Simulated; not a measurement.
# A hypothetical structure for KAg

Starting from a made-up structure for KAg, the aim is the relaxed cell, its shortest contacts and, where a second run follows, its electronic structure.

Main program and level: unnamed code; DFT, r2SCAN, plane-wave PAW, files of the set soft_1, scalar-relativistic, no spin, cell and ions relaxed at zero pressure; PAW set soft_1, in the first sound run; inputs show where later runs differ.

### Step 1. Set-up

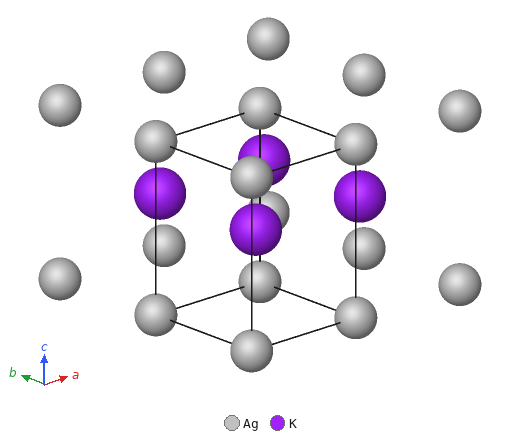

The starting structure, seen from a free direction (silver light grey, potassium purple). 2×2×1 cells are drawn. Some periodic images of atoms are drawn too.

Coordinates:

```cif
data_structure
_symmetry_space_group_name_H-M 'P 1'
_symmetry_Int_Tables_number 1
_cell_length_a 4.0390
_cell_length_b 4.0390
_cell_length_c 5.2790
_cell_angle_alpha 90.000
_cell_angle_beta 90.000
_cell_angle_gamma 90.000
_cell_volume 86.12
loop_
_atom_site_label
_atom_site_type_symbol
_atom_site_fract_x
_atom_site_fract_y
_atom_site_fract_z
_atom_site_occupancy
Ag1 Ag 0.00000 0.00000 0.00000 1
K2 K 0.50000 0.50000 0.50000 1
```

### Step 2. Relaxing cell and atoms

The guessed cell has no reason to be at equilibrium. It is relaxed with the atoms, within the space group of the guess.

File input.yaml:

```yaml
crystal:
  lattice:
    - [4.039, 0.0, 0.0]
    - [0.0, 4.039, 0.0]
    - [0.0, 0.0, 5.279]
  atoms:
    - { symbol: Ag, position: [0.0, 0.0, 0.0] }
    - { symbol: K, position: [0.5, 0.5, 0.5] }
kpoints:
  mp_grid: { grid: [7, 7, 5] }
scf:
  occupations: { method: fermi_dirac, width: 0.05 }
hamiltonian:
  xc: r2scan
  pseudopotentials: { kind: paw, paw: { folder: soft_1 } }
relax:
  f_tol: 0.015
  max_steps: 70
  cell: {}
output:
  forces: true
  stress: true
```

The run is started by

```bash
dft run input.yaml --threads 4 --pin off --max-ram 8192MiB --backend cpu --events-out ev --progress --plain --runs-dir out
```

Numbers of over 12 decimals in the logs are rounded to 6 here.

Output:

```text
Engine: dft, aarch64-unknown-linux-gnu
Pseudopotentials: kind: paw
Pseudopotential: Ag, paw, valence charge 19, recommended cutoff 500 eV (meta_gga), soft_1/Ag.paw
Pseudopotential: K, paw, valence charge 9, recommended cutoff 500 eV (meta_gga), soft_1/K.paw
Functional definition: r2SCAN
  parameter k0 = 0.174
  parameter k1 = 0.065
  parameter a1 = 4.9479
  exchange = r2scan_x(k0 = k0, k1 = k1, a1 = a1)
  correlation = r2scan_c
Crystal: 2 atoms, lattice volume = 86.119 Å³
Basis set: ecut = 500 eV, 2163 PW (Γ), exchange–correlation on 120×120×160 points (64 copies of the dense FFT grid, shifted against one another)
Bands: 18, of which v1, the nominal top of the filled ones, is band 14 counted from 1 (13 counted from 0)
Symmetry: 16 space group operations
Space group: P4/mmm (ITA 123), of the structure as read, at distance tolerance 4.4e-5 Å
k-points: 30 of 245
Non-local potential: Ag, projectors of the file, l = 0: 3, l = 1: 2, l = 2: 2, l = 3: 1
Non-local potential: K, projectors of the file, l = 0: 3, l = 1: 2, l = 2: 2
PAW form: soft (Blöchl's): semilocal exchange-correlation on the pseudo side does not see the compensation charge
PAW frozen core: Ag, regenerated for the run's functional (the file was generated under x = pbe(κ = 0.804, μ = 0.219515), c = pbe(β = 0.066725))
PAW frozen core: K, regenerated for the run's functional (the file was generated under x = pbe(κ = 0.804, μ = 0.219515), c = pbe(β = 0.066725))
PAW one-centre angular grid: Ag, 590 points (default); XC on 160 Gauss nodes
PAW one-centre angular grid: K, 302 points (default); XC on 160 Gauss nodes
Initial density: superposition of atomic densities (chi_scale 0.1, normalization cell, long waves kept (reshape's long-wave potential 0.00 eV rms))
Initial wavefunctions: pseudopotential atomic-orbital guess
Functional: x = r2scan, c = r2scan; τ floored in thin density (d = 2e-4 eV/Å³)
SCF iter   1: F=—  HF=-9146.959903 eV  |F-HF|=—  |Δ(HF+E_count)|=         —  Δρ=5.85e-2  dr2=4.42e0  dr2_τ=8.44e-2  ethr=3.10e-3  ⟨swp⟩=6.4  Hψ=2888  notcnv=0
preconditioner: auto → Resta (q_TF=auto, 2.262 Å⁻¹)  ε∞=9.8  [insulator: Δε(μ)=0.169 eV  Ē_g=4.685 eV  σ=0.050 eV  W_gap=0.64  n_scr=18 (ndim 8)  ℏωp=13.9 eV  f_vac=0.003  D(μ)=0.60/eV (n_scr^D=0)  ε∞_Penn≈9.8]
SCF iter   2: F=—  HF=-9145.943072 eV  |F-HF|=—  |Δ(HF+E_count)|=    1.02e0  Δρ=1.69e-2  dr2=2.37e-1  dr2_τ=5.12e-2  ethr=3.10e-3  ⟨swp⟩=2.8  Hψ=1386  notcnv=0
SCF iter   3: F=—  HF=-9145.928319 eV  |F-HF|=—  |Δ(HF+E_count)|=   1.48e-2  Δρ=7.70e-3  dr2=8.37e-2  dr2_τ=2.08e-3  ethr=8.46e-4  ⟨swp⟩=3.2  Hψ=1280  notcnv=0
SCF iter   4: F=—  HF=-9145.914296 eV  |F-HF|=—  |Δ(HF+E_count)|=   1.40e-2  Δρ=1.99e-3  dr2=4.79e-3  dr2_τ=2.02e-4  ethr=2.99e-4  ⟨swp⟩=3.2  Hψ=1066  notcnv=0
SCF iter   5: F=—  HF=-9145.913836 eV  |F-HF|=—  |Δ(HF+E_count)|=   4.60e-4  Δρ=5.50e-4  dr2=2.79e-4  dr2_τ=1.94e-5  ethr=1.71e-5  ⟨swp⟩=2.3  Hψ=1081  notcnv=0
SCF iter   6: F=—  HF=-9145.914172 eV  |F-HF|=—  |Δ(HF+E_count)|=   3.36e-4  Δρ=1.10e-4  dr2=1.43e-5  dr2_τ=1.45e-6  ethr=9.95e-7  ⟨swp⟩=2.0  Hψ=849  notcnv=0
SCF iter   7: F=—  HF=-9145.914208 eV  |F-HF|=—  |Δ(HF+E_count)|=   3.59e-5  Δρ=3.47e-5  dr2=2.84e-6  dr2_τ=6.87e-8  ethr=5.12e-8  ⟨swp⟩=2.0  Hψ=814  notcnv=0
SCF iter   8: F=—  HF=-9145.914211 eV  |F-HF|=—  |Δ(HF+E_count)|=   3.18e-6  Δρ=1.48e-5  dr2=6.59e-7  dr2_τ=7.43e-9  ethr=1.01e-8  ⟨swp⟩=2.1  Hψ=738  notcnv=0
SCF iter   9: F=-9145.914211 eV  HF=-9145.914211 eV  |F-HF|=2.53e-8  |Δ(HF+E_count)|=   2.96e-7  Δρ=5.56e-6  dr2=5.63e-8  dr2_τ=1.12e-9  ethr=3.57e-10  ⟨swp⟩=3.0  Hψ=2071  notcnv=0
SCF 1 converged in 9 iterations: F = -9145.914211 eV  dr2 = 5.63e-8
  greatest PAW one-centre occupation: 1.003 electrons in one spin orbital (limit 2), on the Ag atom at site 0 (counted from 0), in its partial waves of l = 0
relax step   1: F+E_penalty+E_count = -9145.91421121 eV  Δ(F+E_penalty+E_count) = +0.000e0 eV  max|allowed force component| = 5.818e-29 eV/Å  Δτ_max = 0.0000 Å  P = -2.154 GPa  Ω = 86.119 Å³  (9 SCF iters, dr2 threshold 1.00e-7 eV, accepted)
Crystal: 2 atoms, lattice volume = 81.057 Å³
Basis set: ecut = 500 eV, 2075 PW (Γ), exchange–correlation on 120×120×160 points (64 copies of the dense FFT grid, shifted against one another)
Initial density: handed on by an earlier stage of this run
Initial wavefunctions: those handed on with the density
iter 1 solved again at ethr=3.41e-5 eV; its pass at ethr=3.10e-3 eV (dr2=9.56e-3 eV) is discarded
SCF iter   1: F=—  HF=-9145.887682 eV  |F-HF|=—  |Δ(HF+E_count)|=         —  Δρ=3.16e-3  dr2=1.00e-2  dr2_τ=1.17e-1  ethr=3.41e-5  ⟨swp⟩=2.2  Hψ=3582  notcnv=0
preconditioner: auto → Resta (q_TF=auto, 2.285 Å⁻¹)  ε∞=3.6  [insulator: Δε(μ)=0.228 eV  Ē_g=10.940 eV  σ=0.050 eV  W_gap=0.77  n_scr=18 (ndim 8)  ℏωp=17.5 eV  f_vac=0.044  D(μ)=0.38/eV (n_scr^D=0)  ε∞_Penn≈3.6]
SCF iter   2: F=—  HF=-9146.016365 eV  |F-HF|=—  |Δ(HF+E_count)|=   1.29e-1  Δρ=1.48e-3  dr2=1.40e-3  dr2_τ=1.33e-4  ethr=3.41e-5  ⟨swp⟩=3.0  Hψ=1200  notcnv=0
SCF iter   3: F=—  HF=-9146.016193 eV  |F-HF|=—  |Δ(HF+E_count)|=   1.73e-4  Δρ=7.06e-4  dr2=5.97e-4  dr2_τ=1.54e-5  ethr=5.01e-6  ⟨swp⟩=2.1  Hψ=1139  notcnv=0
SCF iter   4: F=—  HF=-9146.016011 eV  |F-HF|=—  |Δ(HF+E_count)|=   1.82e-4  Δρ=1.73e-4  dr2=2.98e-5  dr2_τ=4.20e-6  ethr=2.13e-6  ⟨swp⟩=2.1  Hψ=785  notcnv=0
SCF iter   5: F=—  HF=-9146.016026 eV  |F-HF|=—  |Δ(HF+E_count)|=   1.48e-5  Δρ=5.48e-5  dr2=3.17e-6  dr2_τ=1.84e-7  ethr=1.06e-7  ⟨swp⟩=2.4  Hψ=848  notcnv=0
SCF iter   6: F=—  HF=-9146.016027 eV  |F-HF|=—  |Δ(HF+E_count)|=   1.44e-6  Δρ=1.11e-5  dr2=3.14e-7  dr2_τ=9.68e-9  ethr=1.13e-8  ⟨swp⟩=2.0  Hψ=756  notcnv=0
SCF iter   7: F=-9146.016027 eV  HF=-9146.016027 eV  |F-HF|=2.95e-10  |Δ(HF+E_count)|=   8.33e-8  Δρ=1.96e-6  dr2=8.88e-9  dr2_τ=3.89e-10  ethr=7.14e-10  ⟨swp⟩=4.5  Hψ=1788  notcnv=0
SCF 2 converged in 7 iterations: F = -9146.016027 eV  dr2 = 8.88e-9
relax step   2: F+E_penalty+E_count = -9146.01602740 eV  Δ(F+E_penalty+E_count) = -1.018e-1 eV  max|allowed force component| = 4.930e-32 eV/Å  Δτ_max = 0.0000 Å  P = -1.883 GPa  Ω = 81.057 Å³  energy of the carried Pulay correction = +6.126e-4 eV  (7 SCF iters, dr2 threshold 2.00e-7 eV, accepted)
Crystal: 2 atoms, lattice volume = 75.484 Å³
Basis set: ecut = 500 eV, 1921 PW (Γ), exchange–correlation on 120×120×160 points (64 copies of the dense FFT grid, shifted against one another)
iter 1 solved again at ethr=5.45e-5 eV; its pass at ethr=3.10e-3 eV (dr2=1.53e-2 eV) is discarded
SCF iter   1: F=—  HF=-9145.944407 eV  |F-HF|=—  |Δ(HF+E_count)|=         —  Δρ=3.90e-3  dr2=1.60e-2  dr2_τ=1.44e-1  ethr=5.45e-5  ⟨swp⟩=2.0  Hψ=3386  notcnv=0
automatic band count: iteration 1 solves 17 bands in place of 18: the levels show a gap, and the empty bands left out lie too high to hold charge; the band table lists the bands solved (type scf.n_extra_bands for more)
preconditioner: auto → Resta (q_TF=auto, 2.313 Å⁻¹)  ε∞=4.0  [insulator: Δε(μ)=0.231 eV  Ē_g=10.394 eV  σ=0.050 eV  W_gap=0.70  n_scr=18 (ndim 8)  ℏωp=18.1 eV  f_vac=0.034  D(μ)=0.31/eV (n_scr^D=0)  ε∞_Penn≈4.0]
SCF iter   2: F=—  HF=-9146.103676 eV  |F-HF|=—  |Δ(HF+E_count)|=   1.59e-1  Δρ=1.78e-3  dr2=2.19e-3  dr2_τ=1.81e-4  ethr=5.45e-5  ⟨swp⟩=3.0  Hψ=1107  notcnv=0
SCF iter   3: F=—  HF=-9146.103287 eV  |F-HF|=—  |Δ(HF+E_count)|=   3.89e-4  Δρ=8.56e-4  dr2=9.65e-4  dr2_τ=2.38e-5  ethr=7.83e-6  ⟨swp⟩=1.4  Hψ=899  notcnv=0
SCF iter   4: F=—  HF=-9146.102972 eV  |F-HF|=—  |Δ(HF+E_count)|=   3.15e-4  Δρ=1.95e-4  dr2=3.15e-5  dr2_τ=3.84e-6  ethr=3.45e-6  ⟨swp⟩=2.1  Hψ=698  notcnv=0
SCF iter   5: F=—  HF=-9146.102983 eV  |F-HF|=—  |Δ(HF+E_count)|=   1.15e-5  Δρ=6.30e-5  dr2=4.73e-6  dr2_τ=1.82e-7  ethr=1.13e-7  ⟨swp⟩=2.0  Hψ=814  notcnv=0
SCF iter   6: F=—  HF=-9146.102984 eV  |F-HF|=—  |Δ(HF+E_count)|=   6.98e-7  Δρ=1.33e-5  dr2=4.72e-7  dr2_τ=9.74e-9  ethr=1.69e-8  ⟨swp⟩=2.0  Hψ=739  notcnv=0
SCF iter   7: F=-9146.102984 eV  HF=-9146.102984 eV  |F-HF|=2.74e-9  |Δ(HF+E_count)|=   4.26e-8  Δρ=2.45e-6  dr2=8.10e-9  dr2_τ=5.69e-10  ethr=7.14e-10  ⟨swp⟩=4.5  Hψ=1767  notcnv=0
SCF 3 converged in 7 iterations: F = -9146.102984 eV  dr2 = 8.10e-9
relax step   3: F+E_penalty+E_count = -9146.10298412 eV  Δ(F+E_penalty+E_count) = -8.696e-2 eV  max|allowed force component| = 3.254e-30 eV/Å  Δτ_max = 0.0000 Å  P = -1.445 GPa  Ω = 75.484 Å³  energy of the carried Pulay correction = +1.330e-3 eV  (7 SCF iters, dr2 threshold 2.00e-7 eV, accepted)
[...]
relax step   4: F+E_penalty+E_count = -9146.16234742 eV  Δ(F+E_penalty+E_count) = -5.936e-2 eV  max|allowed force component| = 6.557e-30 eV/Å  Δτ_max = 0.0000 Å  P = -0.707 GPa  Ω = 69.638 Å³  energy of the carried Pulay correction = +2.136e-3 eV  (7 SCF iters, dr2 threshold 2.00e-7 eV, accepted)
[...]
relax step   5: F+E_penalty+E_count = -9146.18288435 eV  Δ(F+E_penalty+E_count) = -2.054e-2 eV  max|allowed force component| = 3.944e-31 eV/Å  Δτ_max = 0.0000 Å  P = +0.258 GPa  Ω = 64.770 Å³  energy of the carried Pulay correction = +2.857e-3 eV  (7 SCF iters, dr2 threshold 2.00e-7 eV, accepted)
[...]
relax step   6: F+E_penalty+E_count = -9146.18866581 eV  Δ(F+E_penalty+E_count) = -5.781e-3 eV  max|allowed force component| = 4.930e-30 eV/Å  Δτ_max = 0.0000 Å  P = +0.309 GPa  Ω = 64.701 Å³  energy of the carried Pulay correction = +2.870e-3 eV  (8 SCF iters, dr2 threshold 2.00e-7 eV, accepted)
[...]
relax step   7: F+E_penalty+E_count = -9146.19825075 eV  Δ(F+E_penalty+E_count) = -9.585e-3 eV  max|allowed force component| = 3.116e-29 eV/Å  Δτ_max = 0.0000 Å  P = +0.011 GPa  Ω = 65.869 Å³  energy of the carried Pulay correction = +2.704e-3 eV  (9 SCF iters, dr2 threshold 2.00e-7 eV, accepted)
[...]
relax step   8: F+E_penalty+E_count = -9146.19842642 eV  Δ(F+E_penalty+E_count) = -1.757e-4 eV  max|allowed force component| = 1.578e-30 eV/Å  Δτ_max = 0.0000 Å  P = +0.012 GPa  Ω = 65.977 Å³  energy of the carried Pulay correction = +2.687e-3 eV  (8 SCF iters, dr2 threshold 1.55e-8 eV, accepted)
Basis set: ecut = 500 eV, 1679 PW (Γ), exchange–correlation on 120×120×120 points (64 copies of the dense FFT grid, shifted against one another)
Initial wavefunctions: pseudopotential atomic-orbital guess (no wavefunctions were taken with the density)
iter 1 solved again at ethr=2.87e-8 eV; its pass at ethr=3.10e-3 eV (dr2=8.03e-6 eV) is discarded
SCF iter   1: F=—  HF=-9146.197494 eV  |F-HF|=—  |Δ(HF+E_count)|=         —  Δρ=2.10e-4  dr2=2.52e-6  dr2_τ=3.11e-5  ethr=2.87e-8  ⟨swp⟩=3.2  Hψ=4266  notcnv=0
preconditioner: auto → Resta (q_TF=auto, 2.365 Å⁻¹)  ε∞=4.0  [insulator: Δε(μ)=0.197 eV  Ē_g=11.284 eV  σ=0.050 eV  W_gap=0.64  n_scr=18 (ndim 8)  ℏωp=19.4 eV  f_vac=0.021  D(μ)=0.52/eV (n_scr^D=0)  ε∞_Penn≈4.0]
SCF iter   2: F=—  HF=-9146.197500 eV  |F-HF|=—  |Δ(HF+E_count)|=   5.70e-6  Δρ=1.08e-4  dr2=6.63e-7  dr2_τ=1.04e-6  ethr=8.99e-9  ⟨swp⟩=3.0  Hψ=964  notcnv=0
SCF iter   3: F=—  HF=-9146.197502 eV  |F-HF|=—  |Δ(HF+E_count)|=   2.06e-6  Δρ=5.73e-6  dr2=1.41e-8  dr2_τ=3.26e-9  ethr=2.37e-9  ⟨swp⟩=2.0  Hψ=841  notcnv=0
SCF iter   4: F=—  HF=-9146.197502 eV  |F-HF|=—  |Δ(HF+E_count)|=   4.32e-9  Δρ=1.92e-6  dr2=1.09e-9  dr2_τ=3.14e-10  ethr=5.05e-11  ⟨swp⟩=2.0  Hψ=721  notcnv=0
SCF iter   5: F=—  HF=-9146.197502 eV  |F-HF|=—  |Δ(HF+E_count)|=   1.56e-9  Δρ=5.18e-7  dr2=9.68e-11  dr2_τ=3.57e-11  ethr=3.89e-12  ⟨swp⟩=2.0  Hψ=964  notcnv=0
SCF iter   6: F=—  HF=-9146.197502 eV  |F-HF|=—  |Δ(HF+E_count)|=  1.62e-10  Δρ=1.88e-7  dr2=3.86e-11  dr2_τ=1.71e-12  ethr=1.00e-12  ⟨swp⟩=5.6  Hψ=2228  notcnv=0
SCF iter   7: F=-9146.197502 eV  HF=-9146.197502 eV  |F-HF|=5.46e-12  |Δ(HF+E_count)|=  9.09e-12  Δρ=4.95e-8  dr2=1.45e-12  dr2_τ=1.94e-13  ethr=1.00e-12  ⟨swp⟩=5.4  Hψ=2164  notcnv=0
SCF 9 converged in 7 iterations: F = -9146.197502 eV  dr2 = 1.45e-12
relax step   9: F+E_penalty+E_count = -9146.19750217 eV  Δ(F+E_penalty+E_count) = +9.243e-4 eV  max|allowed force component| = 0.000e0 eV/Å  Δτ_max = 0.0000 Å  P = +0.004 GPa  Ω = 65.977 Å³  stress off target by 1.74e-2 GPa  SCF on the basis re-selected at this cell (its energy is not comparable with the rows above)  (7 SCF iters)
basis re-selected at this cell: Δ(F+E_penalty+E_count) = +9.243e-4 eV, ΔP = -0.008 GPa vs the last step (what re-selecting the basis moved, of the pressure what is left beyond the Pulay correction that the steps carried, after the strain that the cell walked since its last selection, with what the two solves' SCF thresholds leave and, on support functions, any second-order correction that the steps lacked; it is no measure of the basis error at this ecutwfc). The dense FFT grid was sized anew with the basis: this SCF ran on 30×30×30 points, the steps before it on 30×30×40, so part of this shift can come from that change (see relax.cell in the input reference). [rest of the remark cut]
SCF converged after 7 iterations
Free energy (F): -9146.197502 eV
Harris-Foulkes:  -9146.197502 eV  (|F-HF|=5.46e-12)
Internal energy: -9146.193490 eV  (E = F + TS)
E sigma→0 (E₀):  -9146.195496 eV
Entropy (-TS):   -0.004012 eV (-2.006 meV/atom)
Fermi energy:    6.614589 eV
--- Per-component energies (eV) ---
  E_band       = -548.997588
  E_kinetic    = 725.714616
  E_local      = -3895.709176  (includes V_loc(G=0)·N_el)
  E_nonlocal   = 46.145428
  E_hartree    = 1753.442286
  E_xc         = -283.960944
  E_vxc        = -408.609735  (∫ρ·V_xc dr)
  E_paw        = -4768.246781  (= ΣΔE_a)
  E_vpaw       = -551.641595  (= ΣTr[D̂ρ^β])
  E_aug_tail   = 0.000151  (compensation charges beyond the density's cutoff)
  E_vtau       = 28.218224  (kinetic-family band-sum trace: ∫τ·v_τ [+ j·A + Jᵃ·Aᵃ] dr)
  E_ewald      = -2722.873580
  E_core_change = -0.705491  (= ΣΔE_core)
  E_smearing   = -0.004012  (= −TS)
  E_closure    = -0.000000  (closes the sum)
  Σ components = -9146.197502   (vs F -9146.197502, Δ=0.00e0)
--- Forces (eV/Å), atoms counted from 1 ---
  atom   1  Ag     0.00000000     0.00000000     0.00000000
  atom   2  K      0.00000000     0.00000000     0.00000000
  max |Σ_I F_I| component: 0.00e0 eV/Å
--- Stress (GPa, compression-positive) ---
        0.015283       0.000000       0.000000
        0.000000       0.015283       0.000000
        0.000000       0.000000      -0.017419
  P = ⅓ Tr σ = 0.0044 GPa (0.044 kbar)
--- Relaxed structure (8 steps of the walk, 8 accepted, 1 SCFs on fresh bases) ---
  F+E_penalty+E_count = -9146.19750217 eV   max|allowed force component| = 0.000e0 eV/Å   (the final SCF, on the basis selected at the relaxed cell)
  cell:  # Å, volume = 65.9769 Å³
    - [4.093251, 0, 0.0]
    - [0, 4.093251, 0.0]
    - [0.0, 0.0, 3.937813]
  atoms:
    - { symbol: Ag, position: [0, 0, 0.0] }
    - { symbol: K, position: [0.5, 0.5, 0.500000] }
```

Wall time 25 s (4 threads of Arm Neoverse N1, shared host); peak memory 0.55 GiB.

Relaxation path:

| step | energy less that of the first step (eV) | largest force component (eV/Å) | pressure (GPa) | volume (Å³) |
| --- | --- | --- | --- | --- |
| 1 | 0.0000 | 0.0000 | -2.15 | 86.12 |
| 2 | -0.1018 | 0.0000 | -1.88 | 81.06 |
| 3 | -0.1888 | 0.0000 | -1.45 | 75.48 |
| 4 | -0.2481 | 0.0000 | -0.71 | 69.64 |
| 5 | -0.2687 | 0.0000 | 0.26 | 64.77 |
| 6 | -0.2745 | 0.0000 | 0.31 | 64.70 |
| 7 | -0.2840 | 0.0000 | 0.01 | 65.87 |
| 8 | -0.2842 | 0.0000 | 0.01 | 65.98 |
| 9* | -0.2833 | 0.0000 | 0.00 | 65.98 |

Relaxation steps marked * repeat the geometry before them on a plane-wave basis chosen anew for their cell, so energy and pressure can jump there.

The run keeps the 16 symmetry operations that it works with, so distortions that break them were not tested.

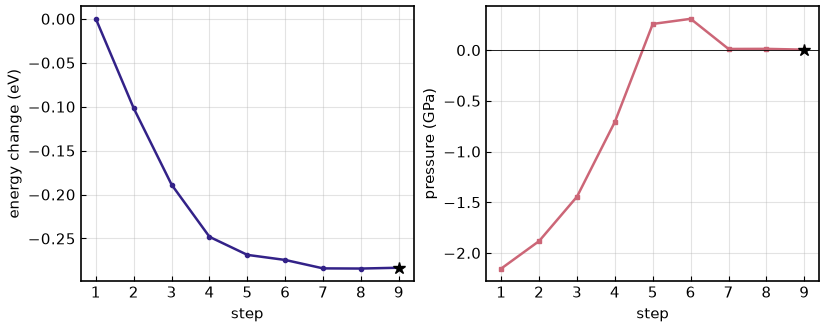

Energy and pressure along the relaxation. Stars mark steps on a basis chosen anew.

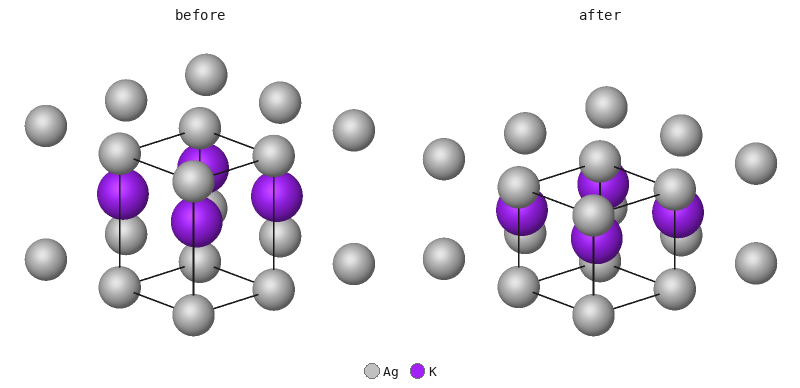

The structure before and after the relaxation, drawn at the same scale.

| cell as run | before | after | change |
| --- | --- | --- | --- |
| a (Å) | 4.039 | 4.093 | +1.3 % |
| b (Å) | 4.039 | 4.093 | +1.3 % |
| c (Å) | 5.279 | 3.938 | -25.4 % |
| volume (Å³/atom) | 43.06 | 32.99 | -23.4 % |

Final coordinates:

```cif
data_structure
_symmetry_space_group_name_H-M 'P 1'
_symmetry_Int_Tables_number 1
_cell_length_a 4.0933
_cell_length_b 4.0933
_cell_length_c 3.9378
_cell_angle_alpha 90.000
_cell_angle_beta 90.000
_cell_angle_gamma 90.000
_cell_volume 65.98
loop_
_atom_site_label
_atom_site_type_symbol
_atom_site_fract_x
_atom_site_fract_y
_atom_site_fract_z
_atom_site_occupancy
Ag1 Ag 0.00000 0.00000 0.00000 1
K2 K 0.50000 0.50000 0.50000 1
```

Numbers from this step:

```
free energy             : -9146.1975 eV
energy at zero smearing : -9146.1955 eV
smearing term TS        : 0.004012 eV
Fermi energy            : 6.615 eV
electrons               : 28
symmetry operations     : 16
pressure                : 0.004382 GPa
```

The shortest distance of each pair, which need not be the same contact before and after:

| pair | guess (Å) | relaxed (Å) |
| --- | --- | --- |
| Ag–K | 3.889 | 3.501 |
| Ag–Ag | 4.039 | 3.938 |
| K–K | 4.039 | 3.938 |

The relaxation ends with a pressure of 0.00 GPa.

[end of part 1 of 2]

[Logs are printed without paths, hosts, clocks, repeated set-up lines and the standing remarks that a program may print on its own settings, such as how far it seeks lower states.]

[Hosts, paths, dates, database ids (printed as entryN), source tags and the programs' standing remarks are cut or masked in the printed files.]
